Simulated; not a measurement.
# Molecular dynamics of CH4Cl2Sn (part 4 of 4)

Continued. System: CH4Cl2Sn. Method: RKS PBE0/def2-SVP. It belongs to a series of runs on one base structure; here: dynamics from the highest image of the converged band.

Geometry of the input (Å):
```
Sn -0.4138  0.0499  0.4247
H  0.8392  0.2632  1.6870
Cl 2.1848  -0.3743  0.7425
Cl -0.5569  1.7595  -1.2108
C  -1.0120  -1.7019  -0.6723
H  -0.7876  -2.5989  -0.0797
H  -2.0880  -1.6453  -0.8880
H  -0.4439  -1.7109  -1.6130
```

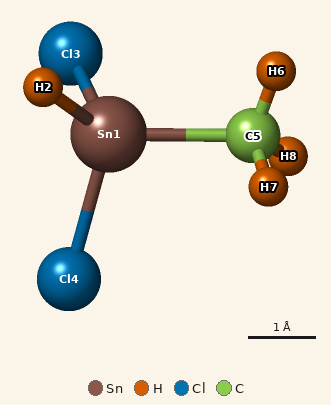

**Figure 1.** The geometry at step 162 of the log (ball-and-stick view, seen on its broad side; atoms are numbered from 1 in the order of the input).

Trajectory as extended XYZ, continued:
```
8
Properties=species:S:1:pos:R:3:forces:R:3 step=123 time_fs=61.5 energy=-31961.79586 temperature=602.6
Sn   -0.3336    0.0289    0.4414   -0.5115  -0.3003  -1.8188
H    -1.9761    0.3381    0.8020    0.1238   0.6144   1.7254
Cl    2.0025   -0.3160    0.6578   -0.5182   0.2902   0.5589
Cl   -0.5251    1.7474   -1.1815    0.4182   0.1077  -0.0249
C    -1.0854   -1.6560   -0.6135   -0.1295  -0.3287  -0.3592
H    -1.0753   -2.5985   -0.0446    0.0946   0.0156  -0.0873
H    -2.1492   -1.3638   -0.8012    0.5837  -0.1448   0.0427
H    -0.5508   -1.7610   -1.5669   -0.0612  -0.2541  -0.0367
8
Properties=species:S:1:pos:R:3:forces:R:3 step=127 time_fs=63.5 energy=-31961.73849 temperature=528.6
Sn   -0.3280    0.0289    0.4419   -1.2445  -0.3162  -1.8526
H    -2.0237    0.3140    0.7844    0.5702   0.5214   1.5874
Cl    1.9818   -0.3126    0.6543   -0.1337   0.2630   0.6222
Cl   -0.5228    1.7479   -1.1794    0.4076   0.1204  -0.0050
C    -1.0806   -1.6635   -0.6161    0.7403  -0.8640  -0.1998
H    -1.1105   -2.6048   -0.0217    0.2350   0.3221  -0.3275
H    -2.1136   -1.3489   -0.7576   -0.3838   0.1265  -0.2318
H    -0.5803   -1.8026   -1.5979   -0.1912  -0.1732   0.4072
8
Properties=species:S:1:pos:R:3:forces:R:3 step=131 time_fs=65.5 energy=-31961.75876 temperature=555.0
Sn   -0.3228    0.0289    0.4418   -1.8924  -0.3417  -1.8627
H    -2.0496    0.3097    0.8274    0.9686   0.3949   1.3794
Cl    1.9611   -0.3088    0.6515    0.2927   0.2278   0.6795
Cl   -0.5200    1.7485   -1.1773    0.3771   0.1211   0.0228
C    -1.0736   -1.6736   -0.6194    0.8177  -0.7685  -0.0137
H    -1.1370   -2.6000   -0.0103    0.3200   0.2105  -0.2620
H    -2.0909   -1.3297   -0.7225   -0.7850   0.2266  -0.3774
H    -0.6165   -1.8508   -1.6146   -0.0986  -0.0707   0.4341
8
Properties=species:S:1:pos:R:3:forces:R:3 step=135 time_fs=67.5 energy=-31961.87221 temperature=700.8
Sn   -0.3182    0.0287    0.4412   -2.3774  -0.3712  -1.8406
H    -2.0390    0.3205    0.9230    1.2223   0.2608   1.1244
Cl    1.9406   -0.3047    0.6495    0.7433   0.1833   0.7293
Cl   -0.5168    1.7493   -1.1752    0.3312   0.1154   0.0488
C    -1.0643   -1.6859   -0.6228   -0.2995   0.1301   0.2141
H    -1.1515   -2.5882   -0.0082    0.2983  -0.2086   0.0643
H    -2.0945   -1.3032   -0.7013   -0.0813  -0.1037  -0.3796
H    -0.6558   -1.9018   -1.6161    0.1630  -0.0061   0.0392
8
Properties=species:S:1:pos:R:3:forces:R:3 step=138 time_fs=69.0 energy=-31961.98059 temperature=840.8
Sn   -0.3152    0.0285    0.4403   -2.6232  -0.3930  -1.8010
H    -2.0008    0.3355    1.0235    1.3006   0.1676   0.9138
Cl    1.9257   -0.3016    0.6484    1.0844   0.1427   0.7600
Cl   -0.5142    1.7499   -1.1736    0.2876   0.1096   0.0655
C    -1.0578   -1.6951   -0.6248   -1.0968   0.7612   0.3791
H    -1.1548   -2.5835   -0.0058    0.2399  -0.4178   0.2704
H    -2.1012   -1.2852   -0.6950    0.4800  -0.4145  -0.3571
H    -0.6819   -1.9403   -1.6153    0.3274   0.0441  -0.2308
8
Properties=species:S:1:pos:R:3:forces:R:3 step=142 time_fs=71.0 energy=-31962.17836 temperature=1095.6
Sn   -0.3120    0.0281    0.4386   -2.7868  -0.4174  -1.7167
H    -1.9067    0.3608    1.1873    1.2501   0.0676   0.6271
Cl    1.9070   -0.2973    0.6478    1.5322   0.0788   0.7872
Cl   -0.5104    1.7509   -1.1714    0.2169   0.1020   0.0842
C    -1.0521   -1.7052   -0.6265   -1.3382   0.7839   0.4509
H    -1.1514   -2.5902    0.0061    0.1863  -0.2222   0.2163
H    -2.0941   -1.2754   -0.6984    0.5679  -0.5941  -0.3238
H    -0.7057   -1.9897   -1.6212    0.3716   0.2015  -0.1252
8
Properties=species:S:1:pos:R:3:forces:R:3 step=146 time_fs=73.0 energy=-31962.40145 temperature=1382.8
Sn   -0.3097    0.0276    0.4363   -2.8160  -0.4299  -1.5926
H    -1.7652    0.3888    1.3752    1.0646   0.0017   0.3506
Cl    1.8900   -0.2928    0.6480    1.9680   0.0024   0.7902
Cl   -0.5063    1.7520   -1.1690    0.1333   0.0966   0.1004
C    -1.0505   -1.7130   -0.6268   -0.6971   0.0820   0.4115
H    -1.1407   -2.6045    0.0254    0.1582   0.2509  -0.0745
H    -2.0678   -1.2872   -0.7143   -0.1344  -0.4257  -0.2995
H    -0.7156   -2.0311   -1.6308    0.3234   0.4221   0.3139
8
Properties=species:S:1:pos:R:3:forces:R:3 step=150 time_fs=75.0 energy=-31962.57956 temperature=1612.7
Sn   -0.3083    0.0269    0.4335   -2.8576  -0.4117  -1.3845
H    -1.5829    0.4170    1.5764    0.8602  -0.0482   0.0467
Cl    1.8750   -0.2884    0.6491    2.3866  -0.0869   0.7605
Cl   -0.5022    1.7532   -1.1666    0.0448   0.0958   0.1160
C    -1.0511   -1.7205   -0.6258    0.0411  -0.3641   0.4539
H    -1.1241   -2.6102    0.0425    0.1004   0.4456  -0.2094
H    -2.0471   -1.3151   -0.7417   -0.9429  -0.1595  -0.2766
H    -0.7128   -2.0568   -1.6292    0.3673   0.5289   0.4935
8
Properties=species:S:1:pos:R:3:forces:R:3 step=154 time_fs=77.0 energy=-31962.72844 temperature=1804.1
Sn   -0.3079    0.0261    0.4303   -2.9932  -0.3306  -0.9879
H    -1.3675    0.4432    1.7790    0.7083  -0.1204  -0.3845
Cl    1.8627   -0.2841    0.6510    2.7703  -0.1863   0.6912
Cl   -0.4980    1.7545   -1.1641   -0.0370   0.1020   0.1292
C    -1.0519   -1.7288   -0.6232   -0.2816   0.1534   0.5062
H    -1.1037   -2.6002    0.0525    0.0181   0.1656  -0.0237
H    -2.0592   -1.3501   -0.7793   -0.7201  -0.2330  -0.1437
H    -0.6955   -2.0628   -1.6103    0.5353   0.4491   0.2132
8
Properties=species:S:1:pos:R:3:forces:R:3 step=158 time_fs=79.0 energy=-31962.78359 temperature=1875.1
Sn   -0.3084    0.0252    0.4267   -3.0962  -0.1824  -0.3781
H    -1.1251    0.4647    1.9664    0.5166  -0.2155  -0.9427
Cl    1.8534   -0.2800    0.6536    3.0903  -0.2919   0.5764
Cl   -0.4938    1.7559   -1.1614   -0.1043   0.1173   0.1344
C    -1.0537   -1.7366   -0.6191   -1.2870   1.0149   0.3811
H    -1.0826   -2.5845    0.0620   -0.0343  -0.2840   0.2714
H    -2.0964   -1.3947   -0.8220    0.2389  -0.4692   0.1031
H    -0.6578   -2.0517   -1.5835    0.6760   0.3109  -0.1457
8
Properties=species:S:1:pos:R:3:forces:R:3 step=162 time_fs=81.0 energy=-31962.73569 temperature=1813.6
Sn   -0.3099    0.0243    0.4230   -3.0063  -0.0133   0.2921
H    -0.8634    0.4780    2.1179    0.1663  -0.2852  -1.4512
Cl    1.8475   -0.2762    0.6569    3.3224  -0.4014   0.4134
Cl   -0.4897    1.7574   -1.1585   -0.1551   0.1425   0.1266
C    -1.0595   -1.7414   -0.6138   -1.6073   1.0478   0.1430
H    -1.0625   -2.5784    0.0808   -0.0216  -0.3253   0.2226
H    -2.1259   -1.4563   -0.8611    0.7717  -0.4570   0.2544
H    -0.5952   -2.0284   -1.5605    0.5300   0.2919  -0.0009
8
Properties=species:S:1:pos:R:3:forces:R:3 step=165 time_fs=82.5 energy=-31962.66301 temperature=1719.7
Sn   -0.3117    0.0236    0.4203   -2.8094   0.0930   0.7157
H    -0.6623    0.4811    2.1963   -0.1987  -0.2951  -1.6865
Cl    1.8453   -0.2736    0.6597    3.4353  -0.4862   0.2607
Cl   -0.4868    1.7587   -1.1563   -0.1827   0.1660   0.1122
C    -1.0672   -1.7428   -0.6095   -1.0533   0.5020   0.0707
H    -1.0481   -2.5816    0.1004    0.0073  -0.0438  -0.0703
H    -2.1303   -1.5139   -0.8844    0.6049  -0.2632   0.2100
H    -0.5347   -2.0035   -1.5436    0.1967   0.3274   0.3876
8
Properties=species:S:1:pos:R:3:forces:R:3 step=169 time_fs=84.5 energy=-31962.50388 temperature=1514.7
Sn   -0.3149    0.0226    0.4169   -2.4652   0.1862   1.0852
H    -0.4025    0.4754    2.2444   -0.7496  -0.2426  -1.7392
Cl    1.8458   -0.2706    0.6636    3.5182  -0.6045   0.0217
Cl   -0.4830    1.7605   -1.1532   -0.2066   0.1968   0.0851
C    -1.0799   -1.7434   -0.6035    0.3539  -0.2047   0.2729
H    -1.0285   -2.5863    0.1231    0.0310   0.3049  -0.4037
H    -2.1188   -1.5985   -0.9096   -0.1800   0.0709  -0.0585
H    -0.4490   -1.9595   -1.5069   -0.3017   0.2930   0.7366
8
Properties=species:S:1:pos:R:3:forces:R:3 step=173 time_fs=86.5 energy=-31962.31955 temperature=1277.3
Sn   -0.3188    0.0218    0.4139   -2.1392   0.2339   1.2058
H    -0.1713    0.4607    2.2268   -1.2809  -0.1176  -1.4843
Cl    1.8501   -0.2683    0.6675    3.5533  -0.7297  -0.2447
Cl   -0.4795    1.7626   -1.1501   -0.2179   0.2193   0.0525
C    -1.0916   -1.7445   -0.5965    1.1694  -0.2405   0.5486
H    -1.0078   -2.5806    0.1317    0.0391   0.2538  -0.3362
H    -2.1131   -1.6808   -0.9368   -0.5900   0.2654  -0.2763
H    -0.3741   -1.9048   -1.4438   -0.5337   0.1153   0.5346
8
Properties=species:S:1:pos:R:3:forces:R:3 step=177 time_fs=88.5 energy=-31962.14716 temperature=1054.7
Sn   -0.3235    0.0210    0.4112   -1.9269   0.2494   1.0562
H     0.0113    0.4417    2.1533   -1.6873   0.0791  -0.9153
Cl    1.8583   -0.2668    0.6712    3.5582  -0.8559  -0.5088
Cl   -0.4762    1.7649   -1.1469   -0.2190   0.2294   0.0145
C    -1.1000   -1.7463   -0.5879    0.5171   0.2196   0.4990
H    -0.9855   -2.5664    0.1285    0.0405  -0.1567   0.0826
H    -2.1263   -1.7533   -0.9734    0.0910   0.3634  -0.1089
H    -0.3184   -1.8458   -1.3616   -0.3736  -0.1282  -0.1194
8
Properties=species:S:1:pos:R:3:forces:R:3 step=181 time_fs=90.5 energy=-31961.94631 temperature=796.2
Sn   -0.3288    0.0202    0.4089   -1.8890   0.2024   0.5602
H     0.1299    0.4260    2.0458   -1.8456   0.3511  -0.0112
Cl    1.8703   -0.2662    0.6743    3.4959  -0.9624  -0.7232
Cl   -0.4732    1.7674   -1.1436   -0.2134   0.2272  -0.0292
C    -1.1068   -1.7474   -0.5777   -0.2283   0.4610   0.3429
H    -0.9619   -2.5577    0.1282   -0.0040  -0.4324   0.3780
H    -2.1359   -1.8117   -1.0137    0.8316   0.4846   0.1857
H    -0.2767   -1.7916   -1.2838   -0.1472  -0.3315  -0.7031
8
Properties=species:S:1:pos:R:3:forces:R:3 step=185 time_fs=92.5 energy=-31961.79480 temperature=601.2
Sn   -0.3347    0.0196    0.4068   -1.9540   0.0417  -0.2847
H     0.1789    0.4238    1.9387   -1.6847   0.6789   1.1346
Cl    1.8861   -0.2667    0.6766    3.2583  -1.0119  -0.8428
Cl   -0.4704    1.7702   -1.1404   -0.2094   0.2161  -0.0733
C    -1.1139   -1.7471   -0.5664    0.3099   0.1777   0.4256
H    -0.9387   -2.5638    0.1406   -0.1456  -0.1701   0.1692
H    -2.1164   -1.8518   -1.0477    0.7425   0.5459   0.2344
H    -0.2420   -1.7499   -1.2312   -0.3168  -0.4783  -0.7631
8
Properties=species:S:1:pos:R:3:forces:R:3 step=188 time_fs=94.0 energy=-31961.75784 temperature=554.0
Sn   -0.3396    0.0191    0.4051   -1.8732  -0.1158  -0.8866
H     0.1731    0.4385    1.8842   -1.4532   0.8850   1.8456
Cl    1.9003   -0.2678    0.6778    2.8909  -0.9890  -0.8579
Cl   -0.4684    1.7724   -1.1381   -0.2122   0.2049  -0.1012
C    -1.1187   -1.7465   -0.5570    1.3660  -0.1006   0.6452
H    -0.9247   -2.5733    0.1546   -0.2776   0.1674  -0.1296
H    -2.0832   -1.8683   -1.0676    0.1450   0.5048   0.0519
H    -0.2235   -1.7303   -1.2107   -0.5857  -0.5567  -0.5674
8
Properties=species:S:1:pos:R:3:forces:R:3 step=192 time_fs=96.0 energy=-31961.90013 temperature=737.6
Sn   -0.3466    0.0184    0.4026   -1.2590  -0.1437  -0.9324
H     0.1169    0.4877    1.8729   -1.3009   0.8819   1.8876
Cl    1.9219   -0.2701    0.6785    2.1375  -0.8713  -0.7902
Cl   -0.4660    1.7756   -1.1351   -0.2226   0.1888  -0.1283
C    -1.1209   -1.7460   -0.5426    2.3606  -0.2130   0.7718
H    -0.9156   -2.5799    0.1686   -0.3787   0.3356  -0.2983
H    -2.0369   -1.8738   -1.0934   -0.6572   0.4033  -0.1901
H    -0.2187   -1.7228   -1.2017   -0.6797  -0.5816  -0.3200
8
Properties=species:S:1:pos:R:3:forces:R:3 step=196 time_fs=98.0 energy=-31962.24932 temperature=1186.0
Sn   -0.3539    0.0177    0.3999   -0.2250   0.2166   0.0636
H     0.0103    0.5692    1.9302   -1.3231   0.4438   0.7933
Cl    1.9459   -0.2734    0.6784    1.2303  -0.6840  -0.6592
Cl   -0.4638    1.7790   -1.1322   -0.2323   0.1699  -0.1474
C    -1.1160   -1.7461   -0.5259    1.7542  -0.0531   0.1218
H    -0.9205   -2.5752    0.1725   -0.3437   0.0175  -0.0526
H    -2.0126   -1.8636   -1.1245   -0.5481   0.3992   0.1395
H    -0.2385   -1.7373   -1.2054   -0.3123  -0.5099  -0.2590
8
Properties=species:S:1:pos:R:3:forces:R:3 step=200 time_fs=100.0 energy=-31962.51668 temperature=1530.5
Sn   -0.3614    0.0171    0.3972    0.6267   0.7538   1.2588
H    -0.1463    0.6671    2.0174   -1.1668  -0.1686  -0.5167
Cl    1.9712   -0.2775    0.6775    0.3813  -0.4778  -0.5071
Cl   -0.4619    1.7826   -1.1294   -0.2329   0.1452  -0.1648
C    -1.1057   -1.7463   -0.5089    0.4313   0.1659  -0.9032
H    -0.9384   -2.5704    0.1748   -0.2609  -0.4381   0.3208
H    -2.0079   -1.8380   -1.1492    0.0250   0.4202   0.7900
H    -0.2697   -1.7713   -1.2194    0.1962  -0.4007  -0.2777
```

Key numbers:

```tsv
quantity	value
outcome	finished
mean temperature over the second half	1176 K
trajectory	200 steps, 100 fs
ensemble	nve
temperature in the input	100.0 K
time step	0.5 fs
potential energy (last step)	−31962.5167 eV
mean-field energy (last step)	−31962.5167 eV
largest force (length of the vector) (last step)	1.596 eV/Å
wall time	9.6 min (CPU time 18 min)
peak memory	0.22 GiB
```

Remarks:

So short a trajectory is not equilibrated.

Hardware used: 2 threads of Arm Neoverse V1. The host was shared with other jobs. The program was a development build.
